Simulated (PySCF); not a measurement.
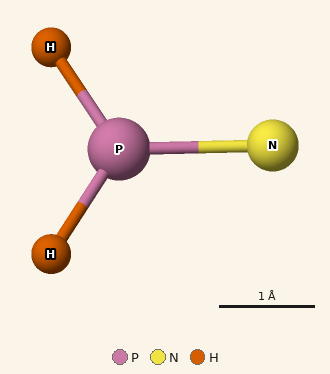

*The structure (ball-and-stick view, seen at a tilt).*

Bond lengths as drawn: H–P 1.43 Å and N–P 1.62 Å.

## PNH₂: single-point calculation

- system: PNH₂
- method: RKS-based PBE0, P def2-TZVP, N def2-TZVP, H def2-TZVP; non-relativistic Hamiltonian; density fitting (PySCF 2.14.0)

Input file:
```python
from pyscf import gto, scf, dft
mol = gto.M(atom='''
P      0.452080     0.000000     0.000000
N     -1.167960    -0.000010     0.000000
H      1.167070    -1.238420     0.000000
H      1.167070     1.238410     0.000000''',
    basis={'P': 'def2-TZVP', 'N': 'def2-TZVP', 'H': 'def2-TZVP'},
    charge=0, spin=0)
mf = dft.RKS(mol, xc='PBE0')
mf.grids.atom_grid = (50, 194)
aux = {'P': 'def2-universal-JKFIT', 'N': 'def2-universal-JKFIT', 'H': 'def2-universal-JKFIT'}
mf = mf.density_fit(auxbasis=aux)
mf.conv_tol = 1e-08
mf.diis_space = 10
mf.max_cycle = 60
mf.init_guess = 'minao'
mf.verbose = 4
mf.kernel()
```

The script is an equivalent of the set-up of the self-consistent field. The run itself was carried out by a driver, which started from the orbitals of the step before it where there was one and computed the further properties.

Run on 2 threads of Arm Neoverse V2, 128 GiB of memory available, shared host.

Launch command:
```bash
OMP_NUM_THREADS=2 python axn.py task.json out
```

What the program printed:
```
init E= -396.985239434814
  HOMO = -0.269561161699492  LUMO = -0.14425200179177  gap/eV = 3.40984
cycle= 1 E= -396.895164671452  delta_E= 0.0901  |g|= 0.641  |ddm|=  1.6
  HOMO = -0.113312940302473  LUMO = -0.0908873427839033  gap/eV = 0.61023
cycle= 2 E= -395.899382339874  delta_E= 0.996  |g|= 1.89  |ddm|= 3.11
  HOMO = -0.24325207523836  LUMO = -0.105794691508073  gap/eV = 3.74041
cycle= 3 E= -397.018800769422  delta_E= -1.12  |g|= 0.0777  |ddm|= 2.67
  HOMO = -0.245710616502571  LUMO = -0.0965243223779453  gap/eV = 4.05957
cycle= 4 E= -397.01970641249  delta_E= -0.000906  |g|= 0.0473  |ddm|= 0.0696
  HOMO = -0.250820100771907  LUMO = -0.0995549302374279  gap/eV = 4.11613
cycle= 5 E= -397.020226708249  delta_E= -0.00052  |g|= 0.0194  |ddm|= 0.0329
  HOMO = -0.251912719788479  LUMO = -0.0992508258360161  gap/eV = 4.15414
cycle= 6 E= -397.020331201142  delta_E= -0.000104  |g|= 0.00186  |ddm|= 0.0191
  HOMO = -0.252295733631517  LUMO = -0.0995078557148048  gap/eV = 4.15757
cycle= 7 E= -397.020332110597  delta_E= -9.09e-07  |g|= 0.000243  |ddm|= 0.00186
  HOMO = -0.252287283344003  LUMO = -0.0994887793820176  gap/eV = 4.15786
cycle= 8 E= -397.020332126108  delta_E= -1.55e-08  |g|= 4.76e-05  |ddm|= 0.000236
  HOMO = -0.252283683356453  LUMO = -0.0994857399293281  gap/eV = 4.15784
cycle= 9 E= -397.020332126605  delta_E= -4.97e-10  |g|= 8.36e-06  |ddm|= 4.19e-05
  HOMO = -0.252281105895481  LUMO = -0.0994849585788202  gap/eV = 4.15779
```

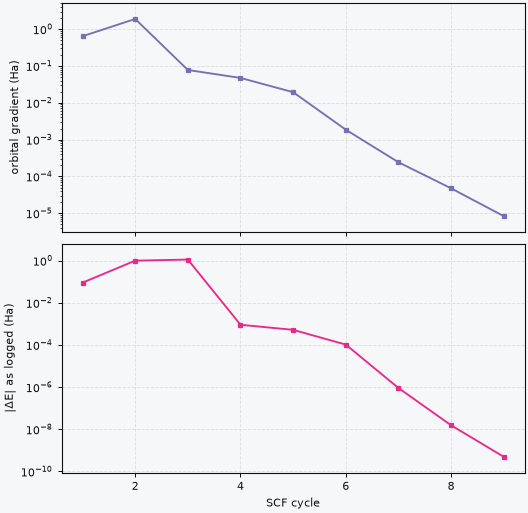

*Convergence of the self-consistent field: orbital gradient and size of the energy change against the SCF cycle.*

The residual comes down, with one marked jump up, by a factor of about 3, at step 2.

```
Extra cycle  E= -397.020332126471  delta_E= 1.34e-10  |g|= 2.45e-05  |ddm|= 2.49e-05
converged SCF energy = -397.020332126471
```

Summary:

| quantity | value |
| --- | --- |
| outcome | converged |
| SCF energy | −397.020332 hartree |
| wall time | 2.1 s (CPU time 3.7 s) |
| peak memory | 0.32 GiB |
